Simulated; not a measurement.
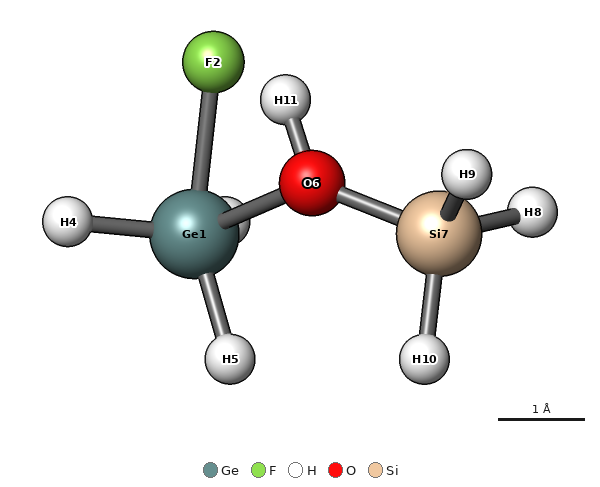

*The input geometry (ball-and-stick view, seen at a tilt; atoms are numbered from 1 in the order of the input). Sticks mark near contacts.*

## Molecular dynamics of GeSiH$_{7}$OF (part 1 of 4)

System: GeSiH$_{7}$OF.
Method: RKS PBE/def2-SVP.

It belongs to a series of runs on one base structure; here: dynamics from the highest image of the converged band. Figures and captions count atoms from 1; the log counts them from 0 in places.

Input:
```yaml
crystal:
  periodic: [false, false, false]
  atoms:
    - { symbol: Ge, position_ang: [-0.077964, 0.239653, -0.212336] }
    - { symbol: F, position_ang: [-0.16862, 0.307331, 1.820832] }
    - { symbol: H, position_ang: [1.049268, -0.816883, -0.077488] }
    - { symbol: H, position_ang: [0.326122, 1.733485, -0.22851] }
    - { symbol: H, position_ang: [-0.747972, -0.046748, -1.608665] }
    - { symbol: O, position_ang: [-1.961999, -0.162871, 0.588844] }
    - { symbol: Si, position_ang: [-3.246119, -1.203777, 0.191838] }
    - { symbol: H, position_ang: [-2.908965, -2.628282, 0.535711] }
    - { symbol: H, position_ang: [-4.458467, -0.770749, 0.962823] }
    - { symbol: H, position_ang: [-3.477039, -1.06848, -1.283014] }
    - { symbol: H, position_ang: [-1.377344, -0.015479, 1.509266] }
basis:
  gaussian: { orbitals: def2-SVP }
hamiltonian:
  xc: pbe
md:
  timestep: 0.5
  n_steps: 200
  ensemble: nve
  temperature: 100.0
  initial_velocities: maxwell_boltzmann
  seed: 11471
```

Launch command:
```bash
dft run input.yaml --threads 2 --pin off --max-ram 3072MiB --backend cpu --events-out ev --progress --plain --runs-dir out
```

The program's output:
```
Engine: dft, aarch64-unknown-linux-gnu
Functional definition: PBE
  parameter kappa = 0.804
  parameter beta = 0.06672455060314922
  exchange = pbe_x(kappa = kappa, mu = beta*pi^2/3)
  correlation = pbe_c(beta = beta)
1244 factors; their error is unknown
mean field evaluation 1: about -69237.3661 eV, gradient 5.9e1 eV
mean field evaluation 2: about -69213.2134 eV, gradient 1.3e2 eV
mean field evaluation 4: about -69242.9140 eV, gradient 1.1e1 eV
mean field evaluation 8: about -69243.1139 eV, gradient 1.3e-1 eV
mean field evaluation 16: about -69243.0332 eV, gradient 4.8e-5 eV
mean field -69243.03322095 eV, -2544.6345362563 hartree, gradient 4.8e-5 eV, S^2 0.000000; 0 other end points of the search recorded, 0 dependent functions left out
the calculation of the forces begins
reference -69243.03326020 eV, -2544.6345376988 hartree; 35, 35 occupied and 78, 78 virtual orbitals, 1244 factors
md step     0: t =     0.00 fs  T =   100.0 K  F+E_penalty+E_count = -69243.03322095 eV  E_kin = 0.116334 eV  conserved = -69242.91688695 eV  (26 SCF iters)
these checks for a lower state are left out or cut short: starts, cluster_reference, orbital_swaps, neighbouring_geometries, increment
1244 factors; their error is unknown
mean field -69243.03133333 eV, -2544.6344668874 hartree, gradient 2.0e-5 eV, S^2 0.000000; 0 other end points of the search recorded, 0 dependent functions left out
the calculation of the forces begins
reference -69243.03137261 eV, -2544.6344683310 hartree; 35, 35 occupied and 78, 78 virtual orbitals, 1244 factors
md step     1: t =     0.50 fs  T =    98.4 K  F+E_penalty+E_count = -69243.03133333 eV  E_kin = 0.114473 eV  conserved = -69242.91686020 eV  (31 SCF iters)
[... from here on the SCF iterations and repeated set-up lines of each step are left out, up to the last step ...]
md step     2: t =     1.00 fs  T =    93.8 K  F+E_penalty+E_count = -69243.02592069 eV  E_kin = 0.109112 eV  conserved = -69242.91680839 eV  (31 SCF iters)
md step     3: t =     1.50 fs  T =    86.8 K  F+E_penalty+E_count = -69243.01776376 eV  E_kin = 0.101022 eV  conserved = -69242.91674187 eV  (30 SCF iters)
md step     4: t =     2.00 fs  T =    78.4 K  F+E_penalty+E_count = -69243.00789784 eV  E_kin = 0.091229 eV  conserved = -69242.91666877 eV  (30 SCF iters)
md step     5: t =     2.50 fs  T =    69.5 K  F+E_penalty+E_count = -69242.99746526 eV  E_kin = 0.080867 eV  conserved = -69242.91659861 eV  (30 SCF iters)
md step     6: t =     3.00 fs  T =    61.1 K  F+E_penalty+E_count = -69242.98757369 eV  E_kin = 0.071034 eV  conserved = -69242.91653936 eV  (31 SCF iters)
md step     7: t =     3.50 fs  T =    53.9 K  F+E_penalty+E_count = -69242.97917764 eV  E_kin = 0.062683 eV  conserved = -69242.91649422 eV  (32 SCF iters)
md step     8: t =     4.00 fs  T =    48.6 K  F+E_penalty+E_count = -69242.97299725 eV  E_kin = 0.056529 eV  conserved = -69242.91646786 eV  (32 SCF iters)
md step     9: t =     4.50 fs  T =    45.6 K  F+E_penalty+E_count = -69242.96945531 eV  E_kin = 0.052994 eV  conserved = -69242.91646178 eV  (32 SCF iters)
md step    10: t =     5.00 fs  T =    44.8 K  F+E_penalty+E_count = -69242.96864931 eV  E_kin = 0.052173 eV  conserved = -69242.91647628 eV  (32 SCF iters)
md step    11: t =     5.50 fs  T =    46.3 K  F+E_penalty+E_count = -69242.97034877 eV  E_kin = 0.053839 eV  conserved = -69242.91650987 eV  (32 SCF iters)
md step    12: t =     6.00 fs  T =    49.4 K  F+E_penalty+E_count = -69242.97401933 eV  E_kin = 0.057461 eV  conserved = -69242.91655821 eV  (30 SCF iters)
md step    13: t =     6.50 fs  T =    53.5 K  F+E_penalty+E_count = -69242.97888084 eV  E_kin = 0.062262 eV  conserved = -69242.91661874 eV  (30 SCF iters)
md step    14: t =     7.00 fs  T =    57.8 K  F+E_penalty+E_count = -69242.98398185 eV  E_kin = 0.067299 eV  conserved = -69242.91668311 eV  (30 SCF iters)
md step    15: t =     7.50 fs  T =    61.5 K  F+E_penalty+E_count = -69242.98831581 eV  E_kin = 0.071572 eV  conserved = -69242.91674384 eV  (31 SCF iters)
md step    16: t =     8.00 fs  T =    63.7 K  F+E_penalty+E_count = -69242.99095162 eV  E_kin = 0.074160 eV  conserved = -69242.91679141 eV  (28 SCF iters)
md step    17: t =     8.50 fs  T =    63.9 K  F+E_penalty+E_count = -69242.99118239 eV  E_kin = 0.074366 eV  conserved = -69242.91681633 eV  (30 SCF iters)
md step    18: t =     9.00 fs  T =    61.8 K  F+E_penalty+E_count = -69242.98866994 eV  E_kin = 0.071858 eV  conserved = -69242.91681178 eV  (30 SCF iters)
md step    19: t =     9.50 fs  T =    57.4 K  F+E_penalty+E_count = -69242.98355387 eV  E_kin = 0.066781 eV  conserved = -69242.91677322 eV  (31 SCF iters)
md step    20: t =    10.00 fs  T =    51.4 K  F+E_penalty+E_count = -69242.97650107 eV  E_kin = 0.059797 eV  conserved = -69242.91670397 eV  (30 SCF iters)
md step    21: t =    10.50 fs  T =    44.7 K  F+E_penalty+E_count = -69242.96865157 eV  E_kin = 0.052038 eV  conserved = -69242.91661404 eV  (30 SCF iters)
md step    22: t =    11.00 fs  T =    38.6 K  F+E_penalty+E_count = -69242.96145361 eV  E_kin = 0.044933 eV  conserved = -69242.91652055 eV  (31 SCF iters)
md step    23: t =    11.50 fs  T =    34.3 K  F+E_penalty+E_count = -69242.95639564 eV  E_kin = 0.039952 eV  conserved = -69242.91644392 eV  (30 SCF iters)
md step    24: t =    12.00 fs  T =    32.9 K  F+E_penalty+E_count = -69242.95468872 eV  E_kin = 0.038286 eV  conserved = -69242.91640275 eV  (30 SCF iters)
md step    25: t =    12.50 fs  T =    34.9 K  F+E_penalty+E_count = -69242.95697968 eV  E_kin = 0.040571 eV  conserved = -69242.91640824 eV  (30 SCF iters)
md step    26: t =    13.00 fs  T =    40.2 K  F+E_penalty+E_count = -69242.96318016 eV  E_kin = 0.046720 eV  conserved = -69242.91646037 eV  (31 SCF iters)
md step    27: t =    13.50 fs  T =    48.1 K  F+E_penalty+E_count = -69242.97246777 eV  E_kin = 0.055920 eV  conserved = -69242.91654778 eV  (30 SCF iters)
md step    28: t =    14.00 fs  T =    57.4 K  F+E_penalty+E_count = -69242.98346068 eV  E_kin = 0.066809 eV  conserved = -69242.91665141 eV  (30 SCF iters)
md step    29: t =    14.50 fs  T =    66.8 K  F+E_penalty+E_count = -69242.99451089 eV  E_kin = 0.077761 eV  conserved = -69242.91674966 eV  (30 SCF iters)
md step    30: t =    15.00 fs  T =    75.0 K  F+E_penalty+E_count = -69243.00403346 eV  E_kin = 0.087207 eV  conserved = -69242.91682599 eV  (30 SCF iters)
md step    31: t =    15.50 fs  T =    80.7 K  F+E_penalty+E_count = -69243.01078081 eV  E_kin = 0.093912 eV  conserved = -69242.91686930 eV  (29 SCF iters)
md step    32: t =    16.00 fs  T =    83.5 K  F+E_penalty+E_count = -69243.01401828 eV  E_kin = 0.097142 eV  conserved = -69242.91687642 eV  (29 SCF iters)
md step    33: t =    16.50 fs  T =    83.1 K  F+E_penalty+E_count = -69243.01358059 eV  E_kin = 0.096729 eV  conserved = -69242.91685150 eV  (30 SCF iters)
md step    34: t =    17.00 fs  T =    80.0 K  F+E_penalty+E_count = -69243.00982324 eV  E_kin = 0.093023 eV  conserved = -69242.91680061 eV  (30 SCF iters)
md step    35: t =    17.50 fs  T =    74.6 K  F+E_penalty+E_count = -69243.00351318 eV  E_kin = 0.086779 eV  conserved = -69242.91673431 eV  (28 SCF iters)
md step    36: t =    18.00 fs  T =    67.9 K  F+E_penalty+E_count = -69242.99567644 eV  E_kin = 0.079015 eV  conserved = -69242.91666191 eV  (30 SCF iters)
md step    37: t =    18.50 fs  T =    60.9 K  F+E_penalty+E_count = -69242.98744543 eV  E_kin = 0.070853 eV  conserved = -69242.91659254 eV  (30 SCF iters)
md step    38: t =    19.00 fs  T =    54.5 K  F+E_penalty+E_count = -69242.97991540 eV  E_kin = 0.063381 eV  conserved = -69242.91653463 eV  (30 SCF iters)
md step    39: t =    19.50 fs  T =    49.5 K  F+E_penalty+E_count = -69242.97401916 eV  E_kin = 0.057527 eV  conserved = -69242.91649188 eV  (30 SCF iters)
md step    40: t =    20.00 fs  T =    46.4 K  F+E_penalty+E_count = -69242.97043841 eV  E_kin = 0.053969 eV  conserved = -69242.91646913 eV  (23 SCF iters)
md step    41: t =    20.50 fs  T =    45.6 K  F+E_penalty+E_count = -69242.96953527 eV  E_kin = 0.053067 eV  conserved = -69242.91646835 eV  (22 SCF iters)
md step    42: t =    21.00 fs  T =    47.1 K  F+E_penalty+E_count = -69242.97132192 eV  E_kin = 0.054833 eV  conserved = -69242.91648931 eV  (23 SCF iters)
md step    43: t =    21.50 fs  T =    50.7 K  F+E_penalty+E_count = -69242.97546395 eV  E_kin = 0.058934 eV  conserved = -69242.91652974 eV  (23 SCF iters)
md step    44: t =    22.00 fs  T =    55.6 K  F+E_penalty+E_count = -69242.98131794 eV  E_kin = 0.064733 eV  conserved = -69242.91658478 eV  (30 SCF iters)
md step    45: t =    22.50 fs  T =    61.3 K  F+E_penalty+E_count = -69242.98800324 eV  E_kin = 0.071355 eV  conserved = -69242.91664823 eV  (29 SCF iters)
md step    46: t =    23.00 fs  T =    66.9 K  F+E_penalty+E_count = -69242.99450301 eV  E_kin = 0.077788 eV  conserved = -69242.91671456 eV  (30 SCF iters)
md step    47: t =    23.50 fs  T =    71.4 K  F+E_penalty+E_count = -69242.99978012 eV  E_kin = 0.083006 eV  conserved = -69242.91677414 eV  (30 SCF iters)
md step    48: t =    24.00 fs  T =    74.0 K  F+E_penalty+E_count = -69243.00291567 eV  E_kin = 0.086097 eV  conserved = -69242.91681825 eV  (30 SCF iters)
md step    49: t =    24.50 fs  T =    74.3 K  F+E_penalty+E_count = -69243.00324506 eV  E_kin = 0.086406 eV  conserved = -69242.91683916 eV  (30 SCF iters)
md step    50: t =    25.00 fs  T =    71.9 K  F+E_penalty+E_count = -69243.00048168 eV  E_kin = 0.083651 eV  conserved = -69242.91683094 eV  (29 SCF iters)
md step    51: t =    25.50 fs  T =    67.1 K  F+E_penalty+E_count = -69242.99480703 eV  E_kin = 0.078016 eV  conserved = -69242.91679101 eV  (30 SCF iters)
md step    52: t =    26.00 fs  T =    60.3 K  F+E_penalty+E_count = -69242.98690207 eV  E_kin = 0.070180 eV  conserved = -69242.91672230 eV  (30 SCF iters)
md step    53: t =    26.50 fs  T =    52.7 K  F+E_penalty+E_count = -69242.97789350 eV  E_kin = 0.061259 eV  conserved = -69242.91663482 eV  (30 SCF iters)
md step    54: t =    27.00 fs  T =    45.3 K  F+E_penalty+E_count = -69242.96919732 eV  E_kin = 0.052654 eV  conserved = -69242.91654294 eV  (30 SCF iters)
md step    55: t =    27.50 fs  T =    39.4 K  F+E_penalty+E_count = -69242.96227757 eV  E_kin = 0.045812 eV  conserved = -69242.91646593 eV  (27 SCF iters)
md step    56: t =    28.00 fs  T =    36.0 K  F+E_penalty+E_count = -69242.95835176 eV  E_kin = 0.041930 eV  conserved = -69242.91642139 eV  (23 SCF iters)
md step    57: t =    28.50 fs  T =    35.8 K  F+E_penalty+E_count = -69242.95812067 eV  E_kin = 0.041701 eV  conserved = -69242.91641973 eV  (23 SCF iters)
md step    58: t =    29.00 fs  T =    38.8 K  F+E_penalty+E_count = -69242.96160221 eV  E_kin = 0.045139 eV  conserved = -69242.91646289 eV  (23 SCF iters)
md step    59: t =    29.50 fs  T =    44.3 K  F+E_penalty+E_count = -69242.96811615 eV  E_kin = 0.051576 eV  conserved = -69242.91654041 eV  (23 SCF iters)
md step    60: t =    30.00 fs  T =    51.4 K  F+E_penalty+E_count = -69242.97643851 eV  E_kin = 0.059804 eV  conserved = -69242.91663469 eV  (31 SCF iters)
md step    61: t =    30.50 fs  T =    58.8 K  F+E_penalty+E_count = -69242.98507198 eV  E_kin = 0.068346 eV  conserved = -69242.91672565 eV  (31 SCF iters)
md step    62: t =    31.00 fs  T =    65.1 K  F+E_penalty+E_count = -69242.99255673 eV  E_kin = 0.075761 eV  conserved = -69242.91679615 eV  (30 SCF iters)
md step    63: t =    31.50 fs  T =    69.5 K  F+E_penalty+E_count = -69242.99774054 eV  E_kin = 0.080904 eV  conserved = -69242.91683613 eV  (29 SCF iters)
md step    64: t =    32.00 fs  T =    71.4 K  F+E_penalty+E_count = -69242.99994932 eV  E_kin = 0.083108 eV  conserved = -69242.91684129 eV  (30 SCF iters)
md step    65: t =    32.50 fs  T =    70.7 K  F+E_penalty+E_count = -69242.99904780 eV  E_kin = 0.082232 eV  conserved = -69242.91681551 eV  (30 SCF iters)
md step    66: t =    33.00 fs  T =    67.6 K  F+E_penalty+E_count = -69242.99539248 eV  E_kin = 0.078626 eV  conserved = -69242.91676632 eV  (29 SCF iters)
md step    67: t =    33.50 fs  T =    62.8 K  F+E_penalty+E_count = -69242.98971707 eV  E_kin = 0.073014 eV  conserved = -69242.91670350 eV  (31 SCF iters)
md step    68: t =    34.00 fs  T =    57.0 K  F+E_penalty+E_count = -69242.98298241 eV  E_kin = 0.066345 eV  conserved = -69242.91663714 eV  (31 SCF iters)
md step    69: t =    34.50 fs  T =    51.3 K  F+E_penalty+E_count = -69242.97622093 eV  E_kin = 0.059646 eV  conserved = -69242.91657538 eV  (30 SCF iters)
md step    70: t =    35.00 fs  T =    46.3 K  F+E_penalty+E_count = -69242.97040157 eV  E_kin = 0.053875 eV  conserved = -69242.91652629 eV  (31 SCF iters)
md step    71: t =    35.50 fs  T =    42.8 K  F+E_penalty+E_count = -69242.96631538 eV  E_kin = 0.049823 eV  conserved = -69242.91649204 eV  (23 SCF iters)
md step    72: t =    36.00 fs  T =    41.3 K  F+E_penalty+E_count = -69242.96450732 eV  E_kin = 0.048031 eV  conserved = -69242.91647632 eV  (21 SCF iters)
md step    73: t =    36.50 fs  T =    41.9 K  F+E_penalty+E_count = -69242.96522878 eV  E_kin = 0.048749 eV  conserved = -69242.91647974 eV  (23 SCF iters)
md step    74: t =    37.00 fs  T =    44.6 K  F+E_penalty+E_count = -69242.96842633 eV  E_kin = 0.051925 eV  conserved = -69242.91650089 eV  (23 SCF iters)
md step    75: t =    37.50 fs  T =    49.2 K  F+E_penalty+E_count = -69242.97375803 eV  E_kin = 0.057220 eV  conserved = -69242.91653849 eV  (24 SCF iters)
md step    76: t =    38.00 fs  T =    55.0 K  F+E_penalty+E_count = -69242.98062666 eV  E_kin = 0.064039 eV  conserved = -69242.91658748 eV  (27 SCF iters)
md step    77: t =    38.50 fs  T =    61.5 K  F+E_penalty+E_count = -69242.98824366 eV  E_kin = 0.071598 eV  conserved = -69242.91664543 eV  (30 SCF iters)
md step    78: t =    39.00 fs  T =    67.9 K  F+E_penalty+E_count = -69242.99569863 eV  E_kin = 0.078993 eV  conserved = -69242.91670561 eV  (30 SCF iters)
md step    79: t =    39.50 fs  T =    73.3 K  F+E_penalty+E_count = -69243.00205693 eV  E_kin = 0.085296 eV  conserved = -69242.91676117 eV  (29 SCF iters)
md step    80: t =    40.00 fs  T =    77.1 K  F+E_penalty+E_count = -69243.00646820 eV  E_kin = 0.089664 eV  conserved = -69242.91680462 eV  (30 SCF iters)
md step    81: t =    40.50 fs  T =    78.6 K  F+E_penalty+E_count = -69243.00828538 eV  E_kin = 0.091457 eV  conserved = -69242.91682817 eV  (29 SCF iters)
md step    82: t =    41.00 fs  T =    77.7 K  F+E_penalty+E_count = -69243.00718418 eV  E_kin = 0.090358 eV  conserved = -69242.91682652 eV  (29 SCF iters)
md step    83: t =    41.50 fs  T =    74.3 K  F+E_penalty+E_count = -69243.00325582 eV  E_kin = 0.086461 eV  conserved = -69242.91679467 eV  (30 SCF iters)
md step    84: t =    42.00 fs  T =    69.0 K  F+E_penalty+E_count = -69242.99705948 eV  E_kin = 0.080325 eV  conserved = -69242.91673468 eV  (30 SCF iters)
md step    85: t =    42.50 fs  T =    62.7 K  F+E_penalty+E_count = -69242.98958850 eV  E_kin = 0.072934 eV  conserved = -69242.91665437 eV  (30 SCF iters)
md step    86: t =    43.00 fs  T =    56.4 K  F+E_penalty+E_count = -69242.98214142 eV  E_kin = 0.065573 eV  conserved = -69242.91656804 eV  (30 SCF iters)
md step    87: t =    43.50 fs  T =    51.2 K  F+E_penalty+E_count = -69242.97609668 eV  E_kin = 0.059603 eV  conserved = -69242.91649363 eV  (30 SCF iters)
md step    88: t =    44.00 fs  T =    48.3 K  F+E_penalty+E_count = -69242.97263204 eV  E_kin = 0.056183 eV  conserved = -69242.91644860 eV  (30 SCF iters)
md step    89: t =    44.50 fs  T =    48.1 K  F+E_penalty+E_count = -69242.97245746 eV  E_kin = 0.056013 eV  conserved = -69242.91644432 eV  (29 SCF iters)
md step    90: t =    45.00 fs  T =    50.9 K  F+E_penalty+E_count = -69242.97564286 eV  E_kin = 0.059161 eV  conserved = -69242.91648198 eV  (30 SCF iters)
md step    91: t =    45.50 fs  T =    55.9 K  F+E_penalty+E_count = -69242.98159952 eV  E_kin = 0.065048 eV  conserved = -69242.91655159 eV  (30 SCF iters)
md step    92: t =    46.00 fs  T =    62.4 K  F+E_penalty+E_count = -69242.98922810 eV  E_kin = 0.072591 eV  conserved = -69242.91663692 eV  (29 SCF iters)
md step    93: t =    46.50 fs  T =    69.2 K  F+E_penalty+E_count = -69242.99718074 eV  E_kin = 0.080463 eV  conserved = -69242.91671770 eV  (31 SCF iters)
md step    94: t =    47.00 fs  T =    75.1 K  F+E_penalty+E_count = -69243.00416749 eV  E_kin = 0.087389 eV  conserved = -69242.91677804 eV  (30 SCF iters)
md step    95: t =    47.50 fs  T =    79.4 K  F+E_penalty+E_count = -69243.00921071 eV  E_kin = 0.092403 eV  conserved = -69242.91680769 eV  (27 SCF iters)
md step    96: t =    48.00 fs  T =    81.7 K  F+E_penalty+E_count = -69243.01179881 eV  E_kin = 0.094993 eV  conserved = -69242.91680565 eV  (31 SCF iters)
md step    97: t =    48.50 fs  T =    81.8 K  F+E_penalty+E_count = -69243.01191177 eV  E_kin = 0.095134 eV  conserved = -69242.91677762 eV  (30 SCF iters)
md step    98: t =    49.00 fs  T =    80.1 K  F+E_penalty+E_count = -69243.00994216 eV  E_kin = 0.093209 eV  conserved = -69242.91673271 eV  (30 SCF iters)
md step    99: t =    49.50 fs  T =    77.3 K  F+E_penalty+E_count = -69243.00655469 eV  E_kin = 0.089873 eV  conserved = -69242.91668157 eV  (30 SCF iters)
md step   100: t =    50.00 fs  T =    73.8 K  F+E_penalty+E_count = -69243.00252820 eV  E_kin = 0.085896 eV  conserved = -69242.91663218 eV  (30 SCF iters)
md step   101: t =    50.50 fs  T =    70.5 K  F+E_penalty+E_count = -69242.99862502 eV  E_kin = 0.082035 eV  conserved = -69242.91659016 eV  (30 SCF iters)
md step   102: t =    51.00 fs  T =    67.9 K  F+E_penalty+E_count = -69242.99550341 eV  E_kin = 0.078944 eV  conserved = -69242.91655905 eV  (29 SCF iters)
md step   103: t =    51.50 fs  T =    66.3 K  F+E_penalty+E_count = -69242.99367090 eV  E_kin = 0.077134 eV  conserved = -69242.91653715 eV  (30 SCF iters)
md step   104: t =    52.00 fs  T =    66.1 K  F+E_penalty+E_count = -69242.99347880 eV  E_kin = 0.076954 eV  conserved = -69242.91652450 eV  (30 SCF iters)
md step   105: t =    52.50 fs  T =    67.6 K  F+E_penalty+E_count = -69242.99512292 eV  E_kin = 0.078601 eV  conserved = -69242.91652202 eV  (24 SCF iters)
```

Timing: the PBE/def2-SVP dynamics run behind this (11 atoms in its input) took 7 min (wall time) on 2 threads of Arm Neoverse V1, with a peak memory of 0.17 GiB. The host was shared with other jobs. The program was a development build.
